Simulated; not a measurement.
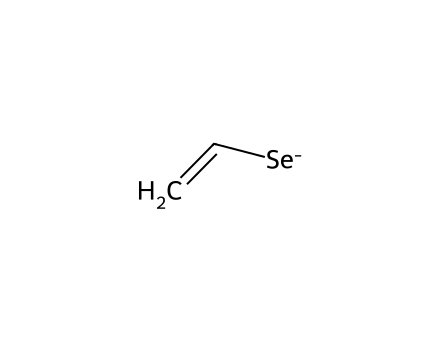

State: charge −1, singlet. Computed geometry: PBE0-D4/def2-TZVPD optimisation. No frequency run is at hand to confirm it as a minimum. Level of theory: RKS PBE0-D4/def2-TZVPPD.

What is the HOMO energy (Kohn–Sham orbital)?

Answer. −0.24 eV.

The PBE0-D4/def2-TZVPPD run behind this (6 atoms in its input) took 2.1 s of wall time on 2 threads of AMD EPYC 9B14. The host was shared with other jobs. The program was a development build.
